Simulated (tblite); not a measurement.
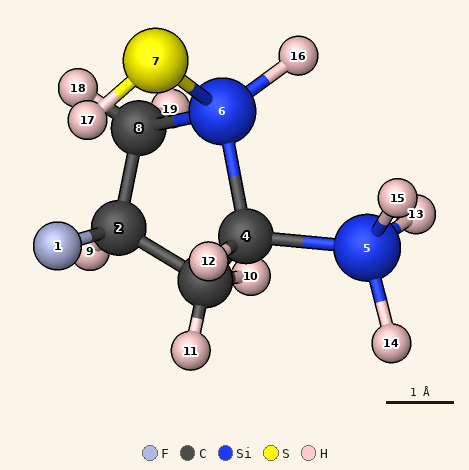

*The input geometry (ball-and-stick view, seen at a tilt; atoms are numbered from 1 in the order of the input).*

C4H11FSSi2: geometry relaxation (part 1 of 4)

System: C4H11FSSi2.
Method: GFN2-xTB geometry optimisation, gas phase (tblite 0.8.0).

It belongs to a series of runs on one base structure; here: H on Si replaced by SH.

The input:
```
{"job": {"kind": "relax", "xc": "GFN2-xTB", "basis": "xTB"}, "charge": 0, "multiplicity": 1}
F     -1.499300    -0.228900     2.022700
C     -1.199300    -1.059300     0.986200
C      0.343700    -1.118800     0.861100
C      0.814300     0.286600     0.366300
Si     2.399400     0.360500    -0.552000
Si    -0.551000     0.847000    -0.846800
S     -1.271200     2.782700    -0.297300
C     -1.788000    -0.489100    -0.292700
H     -1.610200    -2.048800     1.234100
H      0.604000    -1.909100     0.152700
H      0.800700    -1.358700     1.817000
H      0.822800     0.962000     1.231300
H      2.367300    -0.568500    -1.705100
H      3.517800    -0.065700     0.320900
H      2.685800     1.746200    -1.032500
H     -0.235400     0.729700    -2.277500
H     -1.580100     2.483900     0.980800
H     -2.792100    -0.080700    -0.133600
H     -1.838800    -1.261700    -1.066500
```

The first line tells a small driver script what to run in tblite; the rest is the geometry in Å.

Hardware: 1 CPU thread, shared host.

Launched with:
```bash
OMP_NUM_THREADS=1 python <driver script> task.json out
```

Output:
```
step      E/eV     max force
  0    -697.37278    2.101
  1    -697.46774    0.648
  2    -697.48714    0.331
  3    -697.50528    0.400
  4    -697.52401    0.459
  5    -697.54019    0.405
  6    -697.54951    0.190
  7    -697.55559    0.225
  8    -697.56106    0.168
  9    -697.56636    0.190
 10    -697.57103    0.163
 11    -697.57488    0.176
 12    -697.57799    0.139
 13    -697.58090    0.134
 14    -697.58391    0.142
 15    -697.58691    0.155
 16    -697.58993    0.143
 17    -697.59282    0.159
 18    -697.59512    0.102
 19    -697.59676    0.099
 20    -697.59812    0.091
 21    -697.59955    0.116
 22    -697.60106    0.115
 23    -697.60239    0.099
 24    -697.60338    0.082
 25    -697.60419    0.061
 26    -697.60495    0.062
 27    -697.60563    0.076
 28    -697.60616    0.072
 29    -697.60655    0.042
 30    -697.60691    0.050
 31    -697.60725    0.043
 32    -697.60754    0.047
 33    -697.60777    0.036
 34    -697.60800    0.042
 35    -697.60822    0.046
 36    -697.60844    0.032
 37    -697.60861    0.026
 38    -697.60877    0.029
 39    -697.60891    0.026
 40    -697.60903    0.028
 41    -697.60912    0.031
 42    -697.60924    0.032
 43    -697.60938    0.031
 44    -697.60953    0.035
 45    -697.60963    0.024
 46    -697.60968    0.014
 47    -697.60972    0.014
 48    -697.60976    0.015
 49    -697.60980    0.014
 50    -697.60983    0.016
 51    -697.60987    0.017
 52    -697.60993    0.017
 53    -697.60998    0.021
 54    -697.61003    0.022
 55    -697.61007    0.016
 56    -697.61012    0.019
 57    -697.61018    0.021
 58    -697.61023    0.016
 59    -697.61027    0.017
 60    -697.61029    0.015
 61    -697.61033    0.017
 62    -697.61037    0.021
 63    -697.61040    0.017
 64    -697.61043    0.013
 65    -697.61045    0.011
 66    -697.61047    0.014
 67    -697.61050    0.016
 68    -697.61053    0.015
 69    -697.61055    0.014
 70    -697.61058    0.012
 71    -697.61060    0.012
 72    -697.61062    0.011
 73    -697.61064    0.012
 74    -697.61066    0.011
 75    -697.61067    0.008
```

Trajectory as extended XYZ (Å, eV, eV/Å), 43 of the 76 frames kept, from step=0 to step=75:
```
19
Properties=species:S:1:pos:R:3:forces:R:3 step=0 energy=-697.37278
F    -1.4993   -0.2289    2.0227   -0.2550   0.3890   0.5500
C    -1.1993   -1.0593    0.9862    0.6900  -0.5970  -0.5100
C     0.3437   -1.1188    0.8611   -0.2470   0.7460  -0.4400
C     0.8143    0.2866    0.3663   -1.3690  -0.5020   0.5400
Si    2.3994    0.3605   -0.5520    2.0130   0.0730  -0.5980
Si   -0.5510    0.8470   -0.8468   -0.0890  -0.2900   0.2400
S    -1.2712    2.7827   -0.2973   -0.1520   0.2960   0.2410
C    -1.7880   -0.4891   -0.2927   -0.1380   0.0660  -0.4710
H    -1.6102   -2.0488    1.2341   -0.0420   0.0820   0.0780
H     0.6040   -1.9091    0.1527   -0.0270   0.1600  -0.0240
H     0.8007   -1.3587    1.8170   -0.0390  -0.0100   0.1140
H     0.8228    0.9620    1.2313    0.0560  -0.1290  -0.1140
H     2.3673   -0.5685   -1.7051   -0.0590   0.1780   0.1870
H     3.5178   -0.0657    0.3209   -0.1780   0.0740  -0.1350
H     2.6858    1.7462   -1.0325   -0.1780  -0.4790   0.1710
H    -0.2354    0.7297   -2.2775   -0.1250   0.2410   0.2450
H    -1.5801    2.4839    0.9808    0.1250   0.0050  -0.4640
H    -2.7921   -0.0807   -0.1336    0.1640  -0.3330   0.0730
H    -1.8388   -1.2617   -1.0665   -0.1500   0.0290   0.3190
19
Properties=species:S:1:pos:R:3:forces:R:3 step=2 energy=-697.48714
F    -1.5050   -0.2226    2.0327   -0.0480  -0.0710  -0.0550
C    -1.1862   -1.0690    0.9753   -0.0530   0.0630  -0.0020
C     0.3392   -1.1050    0.8540   -0.0080   0.0160  -0.0300
C     0.7917    0.2773    0.3709    0.2400   0.0660  -0.2180
Si    2.4430    0.3613   -0.5624    0.1880  -0.0750   0.0570
Si   -0.5552    0.8413   -0.8400   -0.1390   0.0760   0.1000
S    -1.2749    2.7913   -0.2925   -0.0190   0.1570  -0.0750
C    -1.7900   -0.4886   -0.3022    0.0140  -0.0780   0.0130
H    -1.6111   -2.0469    1.2365    0.0140   0.0450   0.0390
H     0.6031   -1.9024    0.1519   -0.0110   0.1830  -0.0480
H     0.7972   -1.3576    1.8165   -0.1220   0.0650  -0.0800
H     0.8240    0.9583    1.2292    0.0220  -0.1120  -0.0750
H     2.3660   -0.5640   -1.7007    0.0050   0.0550   0.0300
H     3.5163   -0.0647    0.3194    0.1930  -0.0540   0.1210
H     2.6812    1.7337   -1.0281   -0.0480  -0.1310   0.0460
H    -0.2395    0.7378   -2.2694   -0.1050   0.2230   0.1950
H    -1.5767    2.4835    0.9680    0.0440  -0.0370  -0.1630
H    -2.7888   -0.0911   -0.1307   -0.0170  -0.2380   0.1010
H    -1.8442   -1.2633   -1.0592   -0.1490  -0.1530   0.0440
19
Properties=species:S:1:pos:R:3:forces:R:3 step=4 energy=-697.52401
F    -1.5119   -0.2253    2.0326   -0.0040  -0.0500  -0.1260
C    -1.1842   -1.0682    0.9703   -0.1290   0.0770   0.1300
C     0.3366   -1.0961    0.8483    0.0390   0.0010  -0.0630
C     0.8007    0.2777    0.3546    0.2550   0.1030  -0.0620
Si    2.4776    0.3544   -0.5614   -0.3720  -0.1630   0.2130
Si   -0.5684    0.8459   -0.8281   -0.0250   0.2010   0.0230
S    -1.2779    2.8085   -0.2978    0.0480   0.0340  -0.2220
C    -1.7905   -0.4956   -0.3054   -0.0680  -0.1110   0.1130
H    -1.6102   -2.0427    1.2409    0.0540  -0.0020  -0.0050
H     0.6020   -1.8847    0.1463    0.0150  -0.0170  -0.1400
H     0.7854   -1.3514    1.8096   -0.0120   0.0530   0.0230
H     0.8270    0.9477    1.2220    0.0770  -0.0260  -0.0990
H     2.3662   -0.5578   -1.6968    0.0630  -0.0630  -0.0810
H     3.5332   -0.0692    0.3297    0.3000  -0.0990   0.1930
H     2.6755    1.7180   -1.0226    0.0630   0.1410  -0.0390
H    -0.2505    0.7611   -2.2496   -0.0780   0.1890   0.0260
H    -1.5716    2.4803    0.9489   -0.0280  -0.0160   0.0580
H    -2.7896   -0.1162   -0.1204   -0.1460  -0.1100   0.0940
H    -1.8593   -1.2772   -1.0521   -0.0500  -0.1400  -0.0360
19
Properties=species:S:1:pos:R:3:forces:R:3 step=5 energy=-697.54019
F    -1.5161   -0.2274    2.0303   -0.0020   0.0270  -0.0740
C    -1.1850   -1.0665    0.9698   -0.0520   0.0170   0.0880
C     0.3359   -1.0903    0.8434    0.0440  -0.0270  -0.0560
C     0.8098    0.2795    0.3445    0.0260   0.0480   0.0530
Si    2.4903    0.3468   -0.5562   -0.3290  -0.1200   0.2030
Si   -0.5763    0.8527   -0.8205    0.0150   0.1150   0.0010
S    -1.2787    2.8193   -0.3056    0.0340  -0.0170  -0.1530
C    -1.7926   -0.5020   -0.3052   -0.1040  -0.0550   0.0730
H    -1.6084   -2.0406    1.2434    0.0690  -0.0460  -0.0100
H     0.6017   -1.8752    0.1397    0.0100  -0.0850  -0.1420
H     0.7785   -1.3467    1.8064    0.0440   0.0450   0.0340
H     0.8307    0.9413    1.2157    0.1120   0.0610  -0.0580
H     2.3678   -0.5558   -1.6964    0.0880  -0.0990  -0.0920
H     3.5494   -0.0739    0.3397    0.2150  -0.0730   0.1240
H     2.6737    1.7122   -1.0202    0.0930   0.1370  -0.0300
H    -0.2587    0.7789   -2.2379   -0.0620   0.1660  -0.0700
H    -1.5693    2.4782    0.9390   -0.0410   0.0340   0.0610
H    -2.7935   -0.1331   -0.1124   -0.1750  -0.0510   0.0750
H    -1.8689   -1.2881   -1.0486    0.0150  -0.0780  -0.0270
19
Properties=species:S:1:pos:R:3:forces:R:3 step=7 energy=-697.55559
F    -1.5202   -0.2267    2.0262    0.0120   0.0770   0.0050
C    -1.1863   -1.0654    0.9714    0.0380  -0.0550  -0.0340
C     0.3369   -1.0870    0.8370   -0.0120  -0.0530  -0.0050
C     0.8145    0.2821    0.3387   -0.1990  -0.0300   0.1010
Si    2.4921    0.3358   -0.5437    0.0360  -0.0010   0.0190
Si   -0.5834    0.8611   -0.8137   -0.0260  -0.0820  -0.0430
S    -1.2788    2.8283   -0.3173   -0.0200  -0.0290   0.0230
C    -1.7996   -0.5091   -0.3029   -0.0800   0.0280  -0.0060
H    -1.6034   -2.0414    1.2455    0.0650  -0.0670   0.0100
H     0.6015   -1.8703    0.1277   -0.0130  -0.0530  -0.0520
H     0.7747   -1.3402    1.8040    0.0760   0.0140  -0.0200
H     0.8398    0.9399    1.2087    0.0950   0.1280   0.0350
H     2.3739   -0.5583   -1.6993    0.0980  -0.0490   0.0190
H     3.5716   -0.0808    0.3527   -0.0140  -0.0050  -0.0330
H     2.6764    1.7104   -1.0182    0.0790  -0.0580   0.0530
H    -0.2692    0.8034   -2.2312   -0.0520   0.1320  -0.0980
H    -1.5688    2.4792    0.9309   -0.0300   0.1050  -0.0330
H    -2.8051   -0.1512   -0.1017   -0.1070  -0.0330   0.0320
H    -1.8765   -1.3005   -1.0456    0.0540   0.0290   0.0280
19
Properties=species:S:1:pos:R:3:forces:R:3 step=9 energy=-697.56636
F    -1.5210   -0.2214    2.0222    0.0470  -0.0030  -0.0030
C    -1.1864   -1.0678    0.9716   -0.0010  -0.0290  -0.0370
C     0.3368   -1.0898    0.8328   -0.0460   0.0020   0.0260
C     0.8064    0.2830    0.3418   -0.0190   0.0040  -0.0140
Si    2.4906    0.3279   -0.5329    0.1560   0.0300  -0.0940
Si   -0.5901    0.8615   -0.8136   -0.0800  -0.1070  -0.0510
S    -1.2798    2.8311   -0.3245   -0.0340  -0.0140   0.0490
C    -1.8103   -0.5121   -0.3004   -0.0060   0.0140  -0.0030
H    -1.5948   -2.0473    1.2475    0.0250  -0.0290   0.0320
H     0.6003   -1.8716    0.1159   -0.0300   0.0350   0.0570
H     0.7788   -1.3353    1.8009    0.0540  -0.0450  -0.0650
H     0.8529    0.9490    1.2065   -0.0030   0.0460   0.0320
H     2.3861   -0.5643   -1.6996    0.0840   0.0090   0.1220
H     3.5855   -0.0861    0.3590   -0.1470   0.0260  -0.0960
H     2.6852    1.7059   -1.0130    0.0530  -0.1540   0.0970
H    -0.2801    0.8297   -2.2352   -0.0540   0.0880  -0.0400
H    -1.5715    2.4883    0.9249   -0.0310   0.1100  -0.0310
H    -2.8214   -0.1650   -0.0925    0.0090  -0.0470  -0.0100
H    -1.8768   -1.3064   -1.0423    0.0220   0.0640   0.0290
19
Properties=species:S:1:pos:R:3:forces:R:3 step=11 energy=-697.57488
F    -1.5186   -0.2178    2.0181    0.0410  -0.0620   0.0060
C    -1.1871   -1.0713    0.9704   -0.0150   0.0170   0.0350
C     0.3343   -1.0909    0.8301    0.0150   0.0720   0.0000
C     0.8005    0.2850    0.3426    0.1350   0.0450  -0.1040
Si    2.4969    0.3218   -0.5284   -0.0340  -0.0090  -0.0350
Si   -0.6010    0.8568   -0.8162   -0.0200   0.0160  -0.0050
S    -1.2826    2.8328   -0.3295   -0.0180  -0.0140  -0.0290
C    -1.8201   -0.5150   -0.2976    0.0420  -0.0350   0.0300
H    -1.5858   -2.0539    1.2515   -0.0180   0.0130   0.0330
H     0.5973   -1.8701    0.1090   -0.0260   0.0550   0.0720
H     0.7855   -1.3342    1.7941    0.0180  -0.0730  -0.0500
H     0.8637    0.9586    1.2052   -0.0830  -0.0610  -0.0480
H     2.4026   -0.5695   -1.6923    0.0610  -0.0270   0.0770
H     3.5895   -0.0897    0.3596   -0.0990  -0.0060  -0.0270
H     2.6969    1.6933   -1.0024    0.0630  -0.0320   0.0500
H    -0.2939    0.8592   -2.2407   -0.0600   0.0330   0.0080
H    -1.5762    2.5034    0.9185   -0.0450   0.0800   0.0490
H    -2.8353   -0.1808   -0.0847    0.0540  -0.0280  -0.0290
H    -1.8764   -1.3085   -1.0383   -0.0130   0.0150  -0.0330
19
Properties=species:S:1:pos:R:3:forces:R:3 step=12 energy=-697.57799
F    -1.5167   -0.2179    2.0171    0.0200  -0.0520   0.0320
C    -1.1874   -1.0724    0.9705    0.0100   0.0230   0.0530
C     0.3336   -1.0893    0.8291    0.0440   0.0680  -0.0140
C     0.8012    0.2866    0.3403    0.0960   0.0320  -0.0960
Si    2.4996    0.3196   -0.5283   -0.1080  -0.0210   0.0070
Si   -0.6056    0.8550   -0.8173    0.0220   0.0630   0.0170
S    -1.2843    2.8331   -0.3316   -0.0180  -0.0120  -0.0430
C    -1.8225   -0.5167   -0.2961    0.0490  -0.0410   0.0240
H    -1.5830   -2.0560    1.2539   -0.0210   0.0260   0.0260
H     0.5955   -1.8680    0.1086   -0.0160   0.0330   0.0360
H     0.7885   -1.3358    1.7902    0.0090  -0.0570  -0.0280
H     0.8654    0.9606    1.2036   -0.0900  -0.0720  -0.0740
H     2.4102   -0.5719   -1.6873    0.0490  -0.0670   0.0170
H     3.5877   -0.0909    0.3586   -0.0410  -0.0310   0.0280
H     2.7027    1.6872   -0.9970    0.0720   0.0530   0.0130
H    -0.3005    0.8707   -2.2425   -0.0610   0.0120   0.0170
H    -1.5791    2.5112    0.9171   -0.0460   0.0700   0.0630
H    -2.8387   -0.1874   -0.0827    0.0460  -0.0110  -0.0260
H    -1.8765   -1.3085   -1.0374   -0.0150  -0.0150  -0.0530
19
Properties=species:S:1:pos:R:3:forces:R:3 step=14 energy=-697.58391
F    -1.5124   -0.2203    2.0183   -0.0220   0.0000   0.0800
C    -1.1860   -1.0736    0.9732    0.0540   0.0100   0.0270
C     0.3349   -1.0832    0.8267    0.0390  -0.0220  -0.0190
C     0.8045    0.2903    0.3316   -0.0890  -0.0330  -0.0080
Si    2.5000    0.3152   -0.5282   -0.0510   0.0040   0.0160
Si   -0.6124    0.8547   -0.8182    0.0390   0.0650   0.0290
S    -1.2890    2.8331   -0.3367   -0.0430   0.0180   0.0050
C    -1.8238   -0.5218   -0.2929    0.0420  -0.0100  -0.0210
H    -1.5790   -2.0581    1.2599    0.0020   0.0380   0.0100
H     0.5913   -1.8628    0.1093    0.0120  -0.0260  -0.0640
H     0.7949   -1.3418    1.7817    0.0130   0.0100   0.0130
H     0.8631    0.9607    1.1967   -0.0640  -0.0190  -0.0630
H     2.4270   -0.5811   -1.6778    0.0200  -0.1110  -0.0710
H     3.5816   -0.0953    0.3590    0.0250  -0.0620   0.1020
H     2.7179    1.6799   -0.9865    0.0670   0.1210  -0.0300
H    -0.3164    0.8921   -2.2450   -0.0560  -0.0200   0.0200
H    -1.5869    2.5301    0.9178   -0.0290   0.0590   0.0210
H    -2.8420   -0.1995   -0.0808    0.0330   0.0180  -0.0130
H    -1.8771   -1.3093   -1.0388    0.0060  -0.0390  -0.0330
19
Properties=species:S:1:pos:R:3:forces:R:3 step=16 energy=-697.58993
F    -1.5089   -0.2233    2.0251   -0.0140   0.0200   0.0410
C    -1.1814   -1.0739    0.9780    0.0170  -0.0040  -0.0260
C     0.3385   -1.0793    0.8230   -0.0210  -0.1090  -0.0080
C     0.8024    0.2919    0.3215   -0.1140  -0.0660   0.0430
Si    2.4974    0.3111   -0.5278    0.1310   0.0310  -0.0470
Si   -0.6178    0.8585   -0.8178   -0.0400   0.0010   0.0040
S    -1.2977    2.8345   -0.3414   -0.0660   0.0650   0.0590
C    -1.8220   -0.5277   -0.2908    0.0170   0.0300  -0.0370
H    -1.5742   -2.0578    1.2671    0.0240   0.0230  -0.0020
H     0.5877   -1.8593    0.1053    0.0260  -0.0550  -0.1100
H     0.8033   -1.3474    1.7731    0.0310   0.0670   0.0240
H     0.8556    0.9602    1.1850   -0.0290   0.0540   0.0060
H     2.4470   -0.5991   -1.6720   -0.0080  -0.0460  -0.0350
H     3.5756   -0.1045    0.3665   -0.0180  -0.0470   0.0880
H     2.7396    1.6798   -0.9769    0.0270   0.0260  -0.0220
H    -0.3378    0.9135   -2.2466   -0.0390  -0.0420   0.0110
H    -1.5979    2.5555    0.9201   -0.0090   0.0390  -0.0260
H    -2.8426   -0.2110   -0.0799    0.0420   0.0300  -0.0040
H    -1.8768   -1.3126   -1.0423    0.0440  -0.0160   0.0400
```

Time and hardware: the GFN2-xTB geometry optimisation behind this (19 atoms in its input) took 0.69 s of wall time on one thread of Arm Neoverse V1, with a peak memory of 0.18 GiB. The machine was shared with other jobs, which can slow a run.
